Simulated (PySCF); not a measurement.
## Electronic structure of C$_{5}$H$_{13}$BSi$_{2}$ (SMILES CB(C)[C@H]1C=C[SiH2][SiH2]1) in real space

```xyz
21

C    -1.3919   -1.3268   -0.3988
B    -1.2608    0.1154    0.2327
C    -2.4692    1.1294    0.1477
C     0.0875    0.5505    0.8972
C     0.8759   -0.5683    1.4902
C     1.9444   -1.1340    0.9303
Si    2.6020   -0.3931   -0.6654
Si    1.1020    1.3555   -0.5545
H    -0.4898   -1.6180   -0.9359
H    -2.2381   -1.4387   -1.0735
H    -1.5167   -2.0681    0.3919
H    -2.7686    1.2904   -0.8876
H    -3.3480    0.7244    0.6497
H    -2.2633    2.1041    0.5852
H    -0.0854    1.3059    1.6690
H     0.4924   -0.9386    2.4373
H     2.4167   -1.9752    1.4192
H     2.4581   -1.3154   -1.8028
H     4.0369   -0.0915   -0.5607
H     1.5537    2.6790   -0.0945
H     0.2534    1.6301   -1.7225
```

Geometry: GFN2-xTB.

Computed with PySCF, PBE0/pcSseg-1, SCF density, gas phase, non-relativistic.

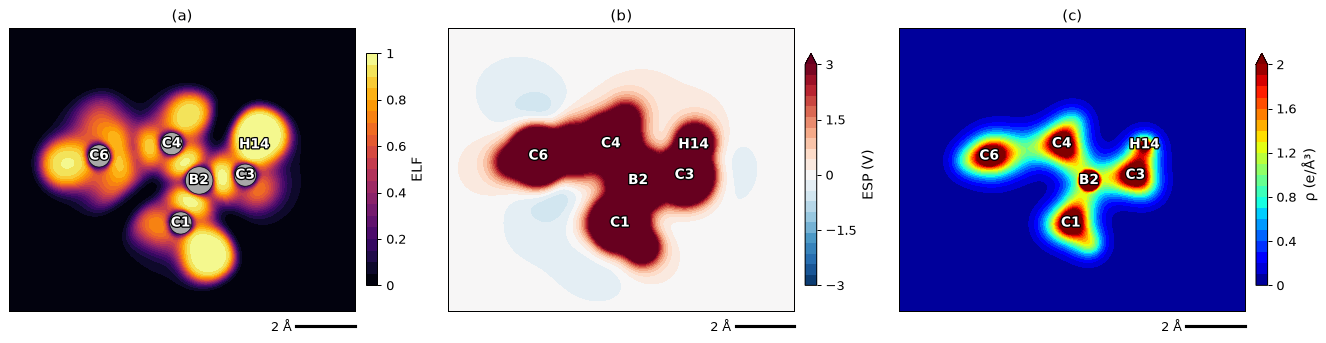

Figure 1. (a) ELF; (b) electrostatic potential; (c) total electron density on the plane of atoms C3, B2 and C4. Grey discs cover the atomic cores in the ELF map.

Q: What do the fields say about this system?

A:
- Atoms in the plane: C, B and H.
- C–B (1.56 Å): the density is about 1.4 e/Å³ at the midpoint; the ELF peaks at about 0.95 between the atoms; a covalent bond.
- C–H (1.09 Å): the density is about 1.9 e/Å³ at the midpoint; the ELF climbs to about 1 towards the hydrogen, as it does in any bond to H: a covalent bond by its length.
- In this plane, outside the dense part of the molecule, the potential is most negative (−0.6 V) near C6.

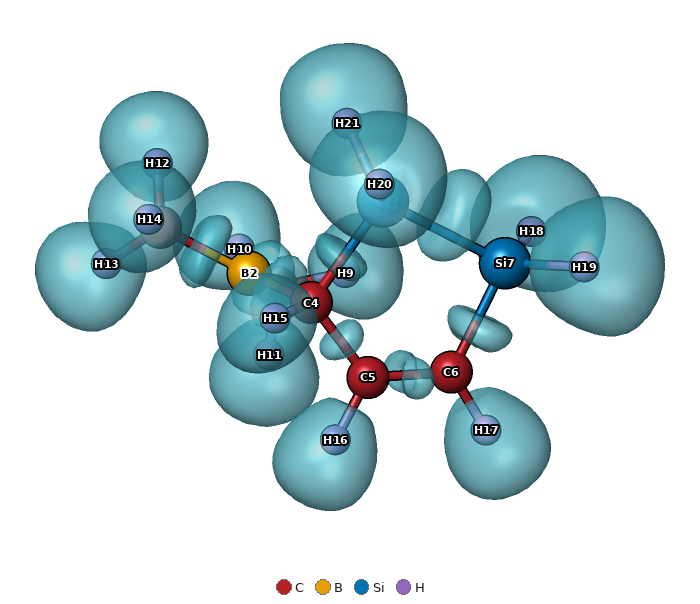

Figure 2. Isosurface of the electron localisation function at 0.85 (cyan), seen at an oblique angle. Only the valence region is drawn (cores and ρ < 0.01 e/Å³ removed).

Q: What do the ELF domains correspond to?

A: At this value the surface marks out three regions between bonded B–C atoms (shared pairs), two regions between bonded C–C atoms (shared pairs), two regions between bonded C–Si atoms (shared pairs), one region between bonded Si–Si atoms (shared pairs) and 13 regions around hydrogen nuclei.


C–C (1.33 Å): the ELF peaks at about 0.90 between the atoms; a multiple bond.

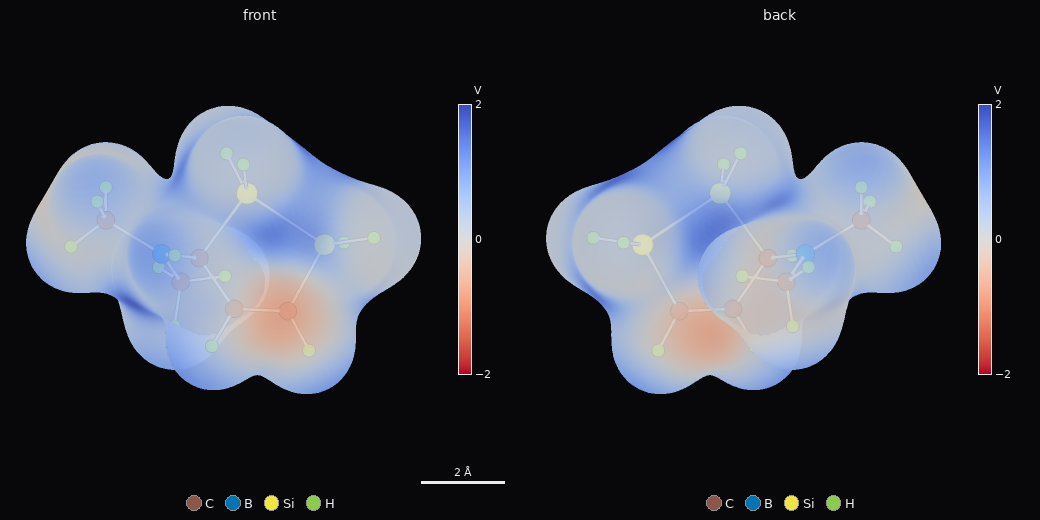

Figure 3. The molecular electrostatic potential painted on the density surface at 0.004 e/bohr³, seen from the front and from behind; the colour scale runs from red (negative) to blue (positive).

Q: Describe the electrostatic potential map.

A: The most negative region (about −0.7 V) lies over the π face of C5 and C6, the most positive (about +1.6 V) over B2, Si7 and Si8.

Q: What dipole moment does the calculation give?

A: Its dipole moment is 0.63 D.

The PBE0/pcSseg-1 NMR shielding run behind this (21 atoms in its input) took 58 s on one thread of Arm Neoverse V2, with a peak memory of 0.97 GiB. The host was shared with other jobs.
